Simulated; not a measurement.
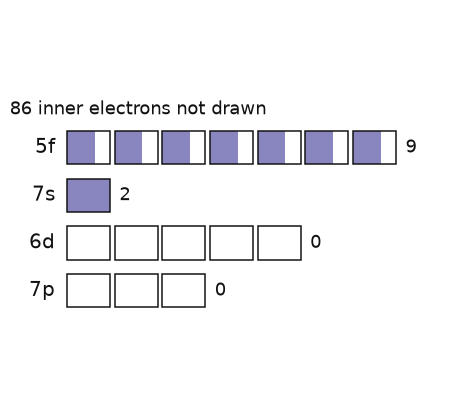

*The outer shells as the input fills them: a box for each of the 2l + 1 orbitals, shaded by the share of the shell that is filled, with the electron count at the right.*

## Run report: Bk, atomic calculation

Atomic berkelium (Bk) in the configuration [Rn] 5f9 7s2 (open shells shared over both j by 2j + 1). Computed at this level: Dirac Kohn-Sham, PBE, spin-unpolarised, spherical densities, finite nucleus (the in-house radial solver).

Summary:

- outcome: converged
- total energy: −32199.0822 hartree
- kinetic energy: 40598.9132 hartree
- electron–nucleus energy: −84192.8826 hartree
- Hartree energy: 11923.6145 hartree
- exchange–correlation energy: −528.727312 hartree
- radius at density 0.001 e/bohr³: 5.12 bohr
- SCF iterations: 16
- hardware: 1 CPU thread, shared host

Input:
```
Z 97
configuration [Rn] 5f9 7s2 6d0 7p0
relativity Dirac
functional pbe,pbe
spin unpolarised
j_filling average
nucleus finite rms 5.8153 fm
c 137.035999084
```

Energies in input and log are in hartree, lengths in bohr (the nuclear radius in fm).

The program's output:
```
1s1/2   1   2.0000       -4839.84192358
2s1/2   1   2.0000        -922.55537668
2p1/2   1   2.0000        -892.43567027
2p3/2   1   4.0000        -708.83291162
3s1/2   1   2.0000        -236.76726533
3p1/2   1   2.0000        -222.74988117
3p3/2   1   4.0000        -179.86015663
3d3/2   1   4.0000        -157.62132730
3d5/2   1   6.0000        -149.19272436
4s1/2   1   2.0000         -62.12362200
4p1/2   1   2.0000         -55.64623733
4p3/2   1   4.0000         -44.16810708
4d3/2   1   4.0000         -33.86862104
4d5/2   1   6.0000         -31.79801750
4f5/2   1   6.0000         -18.23275623
4f7/2   1   8.0000         -17.66941063
5s1/2   1   2.0000         -14.06565248
5p1/2   1   2.0000         -11.44044376
5p3/2   1   4.0000          -8.55506194
5d3/2   1   4.0000          -4.69810750
5d5/2   1   6.0000          -4.26853865
5f5/2   1   3.8571          -0.15846477
5f7/2   1   5.1429          -0.10505703
6s1/2   1   2.0000          -1.98372676
6p1/2   1   2.0000          -1.21563068
6p3/2   1   4.0000          -0.77149207
7s1/2   1   2.0000          -0.14507340
6d3/2   1   0.0000          -0.04368792
6d5/2   1   0.0000          -0.02894811
7p1/2   1   0.0000          -0.04867808
7p3/2   1   0.0000          -0.02882721
Etot -32199.0822376756
Ekin 40598.913183559365
Encl -84192.8825740084
Eh 11923.614465154264
Exc -528.7273123808284
err 2.7734906801363035e-09
it 16
```

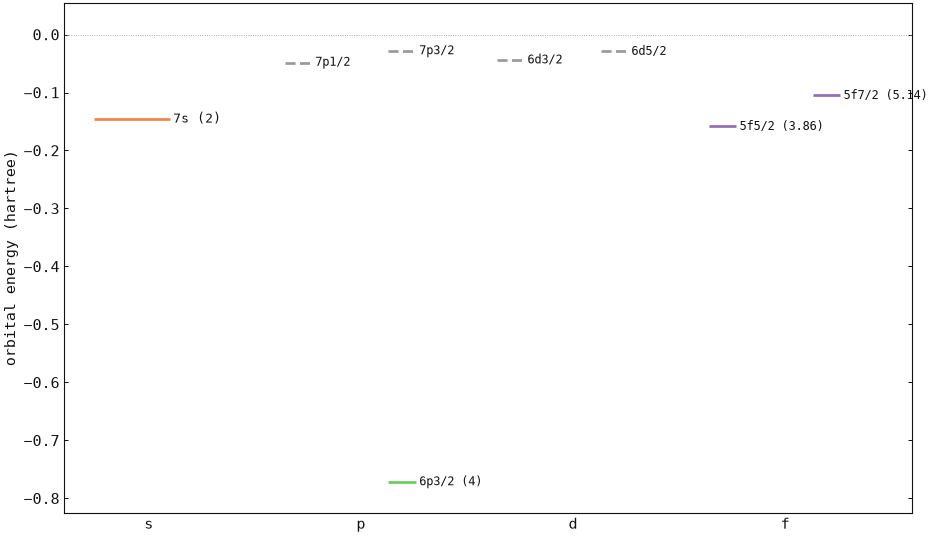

*The outer levels are drawn (occupations in brackets, the lower j at the left of each column, empty levels dashed).*

The highest occupied level is 5f7/2 at −0.105 hartree. From the top down the occupied levels run 5f7/2 (−0.105 hartree), 7s (−0.145 hartree), 5f5/2 (−0.158 hartree), 6p3/2 (−0.771 hartree). The lowest empty level drawn is 7p1/2 at −0.0487 hartree. Spin-orbit splittings: 6d 0.0147 hartree, 7p 0.0199 hartree, 5f 0.0534 hartree.

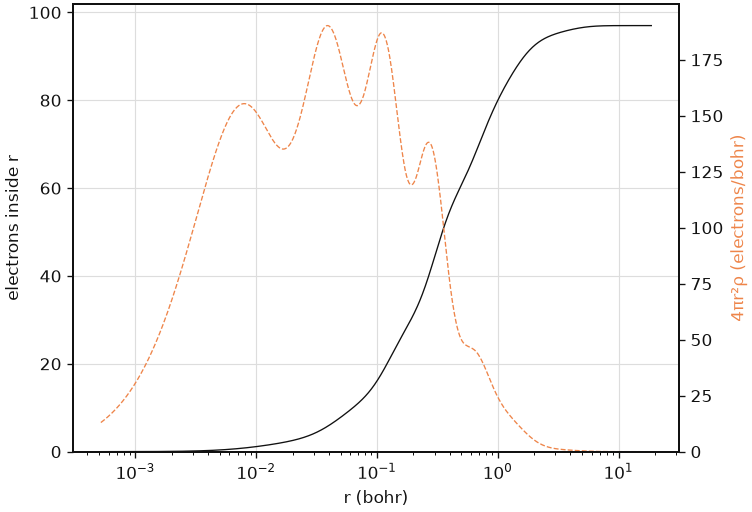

*The number of electrons inside radius r (solid) and the radial density 4πr²ρ (dashed).*

The count levels off at 97 electrons. Half of them lie within 0.334 bohr, 90 % within 1.41 bohr and 99 % within 3.97 bohr. The radial density has minima at 0.0168, 0.0685 and 0.192 bohr, where the count stands at 2.1, 10.8 and 30.2; these part the shells that the density resolves.

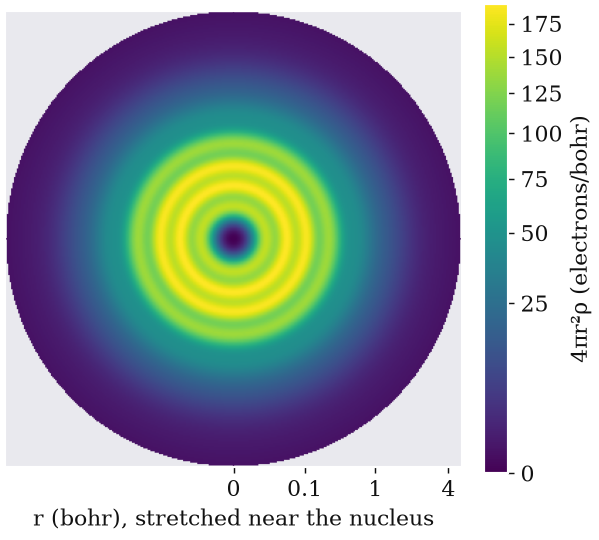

*The radial density 4πr²ρ as a disc about the nucleus, with the radius drawn as r to the power 0.3.*

There are 4 maxima, at r = 0.00797, 0.0388, 0.109 and 0.267 bohr, parted by minima at 0.0168, 0.0685 and 0.192 bohr, inside which lie 2.1, 10.8 and 30.2 electrons. The configuration has 7 principal shells, so not every shell has a maximum of its own.

Run time: the run behind this took 0.28 s on one thread (processor not recorded).
